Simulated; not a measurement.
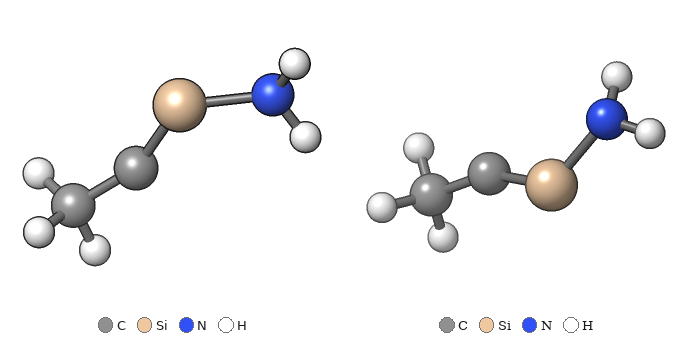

The same structure drawn twice, from different directions.

The computed structure is the end point of a PBE-D4/def2-SVP optimisation. No frequency run is at hand to confirm it as a minimum.

**Which formula does it have?**

C₂H₅NSi, 9 atoms: 2 carbon, 5 hydrogen, 1 nitrogen and 1 silicon.

**How many bonds of each kind are drawn?**

3 C–H, 2 N–H, 1 C–C, 1 C–Si, 1 N–Si. Sticks follow a distance rule.

Cost: the run behind this (9 atoms in its input) needed 12 s of wall time on 2 threads of Intel Xeon 6975P-C. The host was shared, so the time is rough. The program was a development build.
